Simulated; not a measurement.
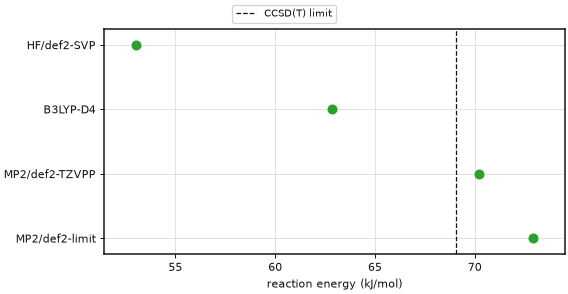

Electronic reaction energy of CH₆GeOSi ([CH3][GeH]1[O][SiH2]1) + CH₇AlN₂ (C[NH][AlH][NH2]) → C₂H₉AlN₂ (C[N](C)[AlH][NH2]) + GeSiH₄O ([O]1[SiH2][GeH2]1) (SMILES in brackets) at several levels (functionals in def2-TZVPP unless a basis is named), isolated molecules at PBE0-D4 triple-zeta geometries, minima by their frequencies, no zero-point or thermal terms. The line is frozen-core CCSD(T) at the basis limit (MP2 extrapolated from triple and quadruple zeta, plus CCSD(T) less MP2 in a smaller set). The distance of HF/def2-SVP and MP2/def2-TZVPP to the limit includes basis error.

Q: What range do the values span, the line included?

A: From 53.0 kJ/mol (HF/def2-SVP) to 72.9 kJ/mol (MP2/def2-limit).

Q: What do zero-point energy and temperature add?

A: Zero-point change −2.8 kJ/mol; at 298.15 K and 1 bar the CCSD(T) limit plus thermal terms gives an enthalpy of reaction of 64.4 and a free energy of 69.4 kJ/mol (harmonic PBE0-D4 modes, ideal gas).

Caveats: no scalar relativity up to krypton; outer-core shells are correlated without core-valence functions, which makes the correlated values less sure; one conformer of each flexible molecule.
